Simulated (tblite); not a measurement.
**Geometry relaxation of C2H6BCl3S**

C2H6BCl3S, computed with GFN2-xTB geometry optimisation, gas phase (tblite 0.8.0).

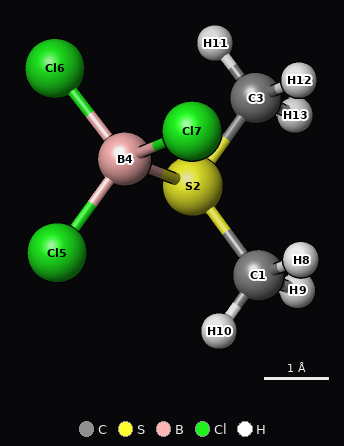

Fig. 1: The input geometry (ball-and-stick view, seen at a tilt; atoms are numbered from 1 in the order of the input). Bond lengths as drawn: B–Cl 1.85 to 1.87 Å, B–S 1.87 Å, C–H 1.10 to 1.12 Å and C–S 1.76 to 1.78 Å.

Input:
```
{"job": {"xc": "GFN2-xTB", "basis": "xTB", "kind": "relax"}, "charge": 0, "multiplicity": 1}
C     -0.596200    -1.605700     0.210100
S     -0.057900     0.042300     0.615000
C     -1.197200     1.230900    -0.008100
B      1.658900     0.356700    -0.044100
Cl     2.835200    -0.894200     0.685000
Cl     2.207000     2.050600     0.444100
Cl     1.662100     0.207700    -1.887800
H     -0.633700    -1.713600    -0.887600
H     -1.613700    -1.770600     0.631100
H      0.089400    -2.351800     0.643700
H     -0.886100     2.253500     0.276500
H     -1.254000     1.156800    -1.115800
H     -2.218300     1.037800     0.420200
```

The first line tells a small driver script what to run in tblite; the rest is the geometry in Å.

Launched with:
```bash
OMP_NUM_THREADS=1 python <driver script> task.json out
```

The program's output:
```
step      E/eV     max force
  0    -694.78038    3.190
  1    -695.05658    1.983
  2    -695.20921    0.786
  3    -695.25490    0.654
  4    -695.28678    0.322
  5    -695.29998    0.364
  6    -695.31268    0.374
  7    -695.32638    0.342
  8    -695.33899    0.288
  9    -695.34930    0.310
 10    -695.35885    0.335
 11    -695.36884    0.351
 12    -695.37906    0.311
 13    -695.38925    0.211
 14    -695.39819    0.182
 15    -695.40413    0.186
 16    -695.40775    0.180
 17    -695.41090    0.167
 18    -695.41430    0.137
 19    -695.41790    0.150
 20    -695.42082    0.119
 21    -695.42281    0.079
 22    -695.42411    0.085
 23    -695.42508    0.075
 24    -695.42592    0.061
 25    -695.42642    0.059
 26    -695.42671    0.043
 27    -695.42695    0.034
 28    -695.42695    0.035
 29    -695.42706    0.026
 30    -695.42729    0.035
 31    -695.42742    0.038
 32    -695.42764    0.037
 33    -695.42779    0.039
 34    -695.42793    0.034
 35    -695.42808    0.035
 36    -695.42828    0.040
 37    -695.42846    0.048
 38    -695.42858    0.035
 39    -695.42865    0.026
 40    -695.42873    0.028
 41    -695.42884    0.047
 42    -695.42899    0.063
 43    -695.42914    0.054
 44    -695.42927    0.024
 45    -695.42937    0.022
 46    -695.42947    0.032
 47    -695.42956    0.035
 48    -695.42962    0.021
 49    -695.42967    0.020
 50    -695.42972    0.019
 51    -695.42978    0.027
 52    -695.42983    0.024
 53    -695.42987    0.025
 54    -695.42991    0.022
 55    -695.42997    0.035
 56    -695.43007    0.047
 57    -695.43017    0.036
 58    -695.43022    0.017
 59    -695.43025    0.016
 60    -695.43029    0.022
 61    -695.43034    0.033
 62    -695.43042    0.032
 63    -695.43049    0.027
 64    -695.43055    0.022
 65    -695.43060    0.025
 66    -695.43063    0.019
 67    -695.43065    0.013
 68    -695.43067    0.012
 69    -695.43068    0.014
 70    -695.43069    0.012
 71    -695.43070    0.005
 72    -695.43070    0.003
```

Trajectory as extended XYZ (Å, eV, eV/Å), 12 frames, from step=0 to step=72:
```
13
Properties=species:S:1:pos:R:3:forces:R:3 step=0 energy=-694.78038
C    -0.5962   -1.6057    0.2101   -0.9790  -0.9400  -0.9640
S    -0.0579    0.0423    0.6150    0.0600  -0.0750   3.1890
C    -1.1972    1.2309   -0.0081   -1.7040   0.6500  -1.3190
B     1.6589    0.3567   -0.0441    1.8270   0.2100  -1.1080
Cl    2.8352   -0.8942    0.6850   -0.4240   0.0230   0.0190
Cl    2.2070    2.0506    0.4441   -0.3370  -0.0620   0.0840
Cl    1.6621    0.2077   -1.8878   -0.1750  -0.0560  -0.0970
H    -0.6337   -1.7136   -0.8876    0.0690  -0.1150   0.4370
H    -1.6137   -1.7706    0.6311    0.7220   0.1950  -0.2520
H     0.0894   -2.3518    0.6437   -0.1510   0.6170  -0.1870
H    -0.8861    2.2535    0.2765    0.0740  -0.7320  -0.0810
H    -1.2540    1.1568   -1.1158    0.0260   0.1690   0.6080
H    -2.2183    1.0378    0.4202    0.9910   0.1170  -0.3290
13
Properties=species:S:1:pos:R:3:forces:R:3 step=6 energy=-695.31268
C    -0.6227   -1.5930    0.1964   -0.1160  -0.1360  -0.0090
S    -0.1099    0.0409    0.8074    0.1470  -0.0030  -0.0920
C    -1.2215    1.2128   -0.0226   -0.2100   0.1130  -0.0470
B     1.8261    0.3785   -0.1223   -0.0540   0.0240   0.1020
Cl    2.7983   -0.9032    0.6801    0.0700  -0.0440  -0.0610
Cl    2.1722    2.0531    0.4445    0.0380   0.0300  -0.0730
Cl    1.6199    0.1966   -1.8918   -0.1240  -0.0250   0.0690
H    -0.6205   -1.6950   -0.8890    0.0570   0.3140   0.1530
H    -1.6106   -1.7789    0.6099   -0.0050  -0.0610  -0.1130
H     0.0846   -2.3034    0.6214   -0.0100   0.0970  -0.0140
H    -0.8739    2.2047    0.2643    0.0260  -0.1100  -0.0070
H    -1.2343    1.1415   -1.1112    0.1850  -0.2370   0.2220
H    -2.2120    1.0460    0.3952   -0.0020   0.0380  -0.1290
13
Properties=species:S:1:pos:R:3:forces:R:3 step=13 energy=-695.38925
C    -0.6367   -1.5690    0.2078    0.0680   0.1750   0.0560
S    -0.1308    0.0426    0.8996   -0.2050  -0.0240  -0.0280
C    -1.2267    1.1892   -0.0070    0.1420  -0.1320   0.0820
B     1.8251    0.3811   -0.1053   -0.0080   0.0020   0.1320
Cl    2.8337   -0.9143    0.6360   -0.0520   0.1050  -0.0300
Cl    2.1981    2.0682    0.4007   -0.0040  -0.1170  -0.0150
Cl    1.5210    0.1767   -1.8510   -0.1480  -0.0290  -0.0100
H    -0.5856   -1.5174   -0.8784    0.0440  -0.0750   0.1190
H    -1.6405   -1.8144    0.5528    0.1490   0.0980  -0.0540
H     0.0839   -2.2784    0.6105   -0.0910  -0.0180  -0.1580
H    -0.8649    2.1819    0.2561   -0.0920  -0.0600  -0.1510
H    -1.1276    0.9964   -1.0740   -0.0050   0.1070   0.1130
H    -2.2536    1.0578    0.3347    0.2010  -0.0320  -0.0550
13
Properties=species:S:1:pos:R:3:forces:R:3 step=19 energy=-695.41790
C    -0.6268   -1.5407    0.2137    0.0630   0.0500   0.0010
S    -0.1450    0.0440    0.9562    0.0190   0.0250   0.0230
C    -1.2056    1.1685    0.0017    0.0960  -0.0400   0.0220
B     1.7925    0.3774   -0.0693   -0.0420  -0.0390  -0.0720
Cl    2.8431   -0.8954    0.6159   -0.0010  -0.0750   0.0600
Cl    2.2133    2.0505    0.3827   -0.0240   0.1050   0.0550
Cl    1.4189    0.1582   -1.8198   -0.1010  -0.0200   0.0160
H    -0.5520   -1.4529   -0.8624    0.0060  -0.0150  -0.1440
H    -1.6336   -1.7949    0.5216   -0.0510   0.0370   0.0380
H     0.0748   -2.2852    0.5704    0.0450  -0.0400   0.0560
H    -0.8748    2.1773    0.2169    0.0280   0.0670   0.0480
H    -1.0725    0.9553   -1.0507    0.0070  -0.0060  -0.1500
H    -2.2367    1.0384    0.3052   -0.0440  -0.0500   0.0470
13
Properties=species:S:1:pos:R:3:forces:R:3 step=26 energy=-695.42671
C    -0.6136   -1.5356    0.2061    0.0040   0.0090   0.0110
S    -0.1263    0.0478    0.9474    0.0230   0.0050   0.0230
C    -1.1907    1.1674   -0.0054    0.0100  -0.0070   0.0140
B     1.7690    0.3718   -0.0634   -0.0280   0.0010   0.0110
Cl    2.8322   -0.9044    0.6268   -0.0310   0.0100  -0.0210
Cl    2.2007    2.0583    0.3924   -0.0250  -0.0290  -0.0190
Cl    1.3701    0.1490   -1.8097    0.0250   0.0050  -0.0080
H    -0.5425   -1.4588   -0.8745    0.0170  -0.0090  -0.0080
H    -1.6241   -1.7685    0.5232   -0.0230   0.0010  -0.0080
H     0.0766   -2.2880    0.5737    0.0170   0.0080   0.0120
H    -0.8733    2.1803    0.2198    0.0180   0.0050   0.0130
H    -1.0651    0.9630   -1.0642    0.0140   0.0110  -0.0120
H    -2.2174    1.0184    0.3100   -0.0220  -0.0110  -0.0070
13
Properties=species:S:1:pos:R:3:forces:R:3 step=32 energy=-695.42764
C    -0.6126   -1.5342    0.2081    0.0020  -0.0130  -0.0100
S    -0.1250    0.0484    0.9517   -0.0090  -0.0100  -0.0340
C    -1.1888    1.1668   -0.0030   -0.0080   0.0140  -0.0140
B     1.7601    0.3702   -0.0631   -0.0040   0.0020  -0.0030
Cl    2.8256   -0.9054    0.6232   -0.0110  -0.0130  -0.0010
Cl    2.1942    2.0559    0.3890   -0.0160   0.0050  -0.0030
Cl    1.3736    0.1496   -1.8136   -0.0080  -0.0020  -0.0050
H    -0.5367   -1.4606   -0.8735    0.0100   0.0090   0.0250
H    -1.6261   -1.7664    0.5202    0.0280   0.0020  -0.0080
H     0.0795   -2.2853    0.5766   -0.0150   0.0070   0.0190
H    -0.8699    2.1796    0.2231   -0.0100  -0.0090   0.0200
H    -1.0601    0.9666   -1.0634    0.0150   0.0000   0.0250
H    -2.2181    1.0154    0.3071    0.0250   0.0070  -0.0080
13
Properties=species:S:1:pos:R:3:forces:R:3 step=39 energy=-695.42865
C    -0.6082   -1.5356    0.2098   -0.0010  -0.0030   0.0000
S    -0.1239    0.0483    0.9494   -0.0030  -0.0020   0.0130
C    -1.1853    1.1701   -0.0018   -0.0020   0.0030  -0.0020
B     1.7492    0.3679   -0.0679    0.0030  -0.0010   0.0000
Cl    2.8113   -0.9131    0.6183    0.0070   0.0070  -0.0020
Cl    2.1778    2.0563    0.3839    0.0100  -0.0010   0.0000
Cl    1.3726    0.1490   -1.8225   -0.0220  -0.0040   0.0080
H    -0.5213   -1.4626   -0.8706    0.0090  -0.0210   0.0110
H    -1.6239   -1.7662    0.5140    0.0050   0.0050  -0.0110
H     0.0788   -2.2843    0.5921   -0.0060   0.0000  -0.0070
H    -0.8702    2.1809    0.2386   -0.0060  -0.0040  -0.0060
H    -1.0453    0.9750   -1.0613   -0.0020   0.0250   0.0070
H    -2.2159    1.0149    0.3003    0.0080  -0.0040  -0.0110
13
Properties=species:S:1:pos:R:3:forces:R:3 step=45 energy=-695.42937
C    -0.6037   -1.5378    0.2122   -0.0070  -0.0130  -0.0040
S    -0.1251    0.0478    0.9508    0.0060   0.0050   0.0050
C    -1.1815    1.1740   -0.0006   -0.0130   0.0080  -0.0050
B     1.7435    0.3664   -0.0708   -0.0100   0.0000   0.0100
Cl    2.8067   -0.9148    0.6128    0.0160   0.0090  -0.0090
Cl    2.1726    2.0557    0.3791    0.0170  -0.0060  -0.0080
Cl    1.3536    0.1454   -1.8230    0.0090   0.0020   0.0010
H    -0.5015   -1.4755   -0.8668    0.0030   0.0080  -0.0150
H    -1.6234   -1.7643    0.5030   -0.0220   0.0000   0.0010
H     0.0751   -2.2875    0.6058    0.0060  -0.0010   0.0170
H    -0.8749    2.1840    0.2522    0.0040   0.0050   0.0160
H    -1.0321    0.9960   -1.0611    0.0090  -0.0090  -0.0100
H    -2.2138    1.0113    0.2885   -0.0190  -0.0090   0.0020
13
Properties=species:S:1:pos:R:3:forces:R:3 step=52 energy=-695.42983
C    -0.6040   -1.5398    0.2129    0.0000   0.0040   0.0080
S    -0.1269    0.0476    0.9519   -0.0110  -0.0030  -0.0150
C    -1.1825    1.1758   -0.0002    0.0030  -0.0030   0.0090
B     1.7389    0.3652   -0.0703    0.0200   0.0090  -0.0090
Cl    2.8120   -0.9116    0.6056   -0.0010  -0.0050   0.0010
Cl    2.1786    2.0541    0.3728   -0.0040  -0.0020  -0.0010
Cl    1.3465    0.1440   -1.8233    0.0050   0.0010  -0.0010
H    -0.4896   -1.4815   -0.8657    0.0010   0.0040   0.0080
H    -1.6275   -1.7630    0.4941   -0.0060   0.0090  -0.0030
H     0.0696   -2.2875    0.6197   -0.0030  -0.0060   0.0000
H    -0.8804    2.1838    0.2662   -0.0050   0.0050   0.0000
H    -1.0223    1.0063   -1.0610    0.0020  -0.0020   0.0070
H    -2.2168    1.0068    0.2793   -0.0020  -0.0110  -0.0010
13
Properties=species:S:1:pos:R:3:forces:R:3 step=58 energy=-695.43022
C    -0.6066   -1.5395    0.2166    0.0000  -0.0020  -0.0050
S    -0.1285    0.0474    0.9541    0.0110   0.0030   0.0060
C    -1.1845    1.1751    0.0036   -0.0020   0.0010  -0.0070
B     1.7497    0.3677   -0.0788   -0.0110  -0.0120   0.0050
Cl    2.8170   -0.9112    0.5980    0.0000   0.0010   0.0000
Cl    2.1832    2.0538    0.3654    0.0030   0.0100   0.0020
Cl    1.3471    0.1439   -1.8270    0.0040   0.0010  -0.0020
H    -0.4767   -1.4852   -0.8603    0.0020  -0.0020  -0.0030
H    -1.6361   -1.7556    0.4820    0.0040   0.0120   0.0070
H     0.0570   -2.2896    0.6354   -0.0100  -0.0060  -0.0020
H    -0.8940    2.1834    0.2822   -0.0090  -0.0010  -0.0030
H    -1.0109    1.0156   -1.0566    0.0000   0.0050  -0.0050
H    -2.2210    0.9946    0.2678    0.0070  -0.0100   0.0090
13
Properties=species:S:1:pos:R:3:forces:R:3 step=65 energy=-695.43060
C    -0.6078   -1.5372    0.2185   -0.0030  -0.0040  -0.0040
S    -0.1222    0.0489    0.9530    0.0230   0.0040   0.0090
C    -1.1849    1.1727    0.0052   -0.0030   0.0030  -0.0040
B     1.7528    0.3672   -0.0823   -0.0010   0.0070  -0.0010
Cl    2.8219   -0.9112    0.5919   -0.0010   0.0010   0.0050
Cl    2.1883    2.0556    0.3592   -0.0020  -0.0080   0.0030
Cl    1.3508    0.1445   -1.8308   -0.0060  -0.0020   0.0000
H    -0.4647   -1.4894   -0.8572   -0.0070  -0.0030  -0.0020
H    -1.6425   -1.7376    0.4753   -0.0050   0.0060  -0.0070
H     0.0386   -2.2964    0.6475    0.0060   0.0100   0.0030
H    -0.9136    2.1833    0.2942    0.0050  -0.0050   0.0050
H    -1.0017    1.0265   -1.0555   -0.0070  -0.0040   0.0000
H    -2.2196    0.9737    0.2632    0.0010  -0.0060  -0.0070
13
Properties=species:S:1:pos:R:3:forces:R:3 step=72 energy=-695.43070
C    -0.6080   -1.5359    0.2185    0.0000   0.0010  -0.0010
S    -0.1181    0.0496    0.9521   -0.0010   0.0000   0.0010
C    -1.1844    1.1716    0.0056   -0.0010  -0.0010  -0.0010
B     1.7529    0.3674   -0.0833    0.0010   0.0020   0.0000
Cl    2.8228   -0.9109    0.5917   -0.0010   0.0000   0.0000
Cl    2.1894    2.0553    0.3590   -0.0010  -0.0030  -0.0010
Cl    1.3499    0.1441   -1.8318   -0.0010   0.0000   0.0010
H    -0.4634   -1.4909   -0.8570    0.0010   0.0010  -0.0010
H    -1.6444   -1.7308    0.4724    0.0000   0.0000   0.0010
H     0.0354   -2.2956    0.6510   -0.0010   0.0020   0.0000
H    -0.9170    2.1821    0.2981    0.0000  -0.0020  -0.0010
H    -1.0009    1.0280   -1.0553    0.0020   0.0000   0.0000
H    -2.2185    0.9666    0.2612    0.0000   0.0000   0.0020
```

Key numbers:

| quantity | value |
| --- | --- |
| outcome | converged |
| total energy | −695.4307 eV |
| hardware | 1 CPU thread, shared host |
| peak memory | 0.18 GiB |

Cost: the GFN2-xTB geometry optimisation behind this (13 atoms in its input) took 0.49 s of wall time on one thread of Arm Neoverse V2. The machine was shared, so the time is rough.
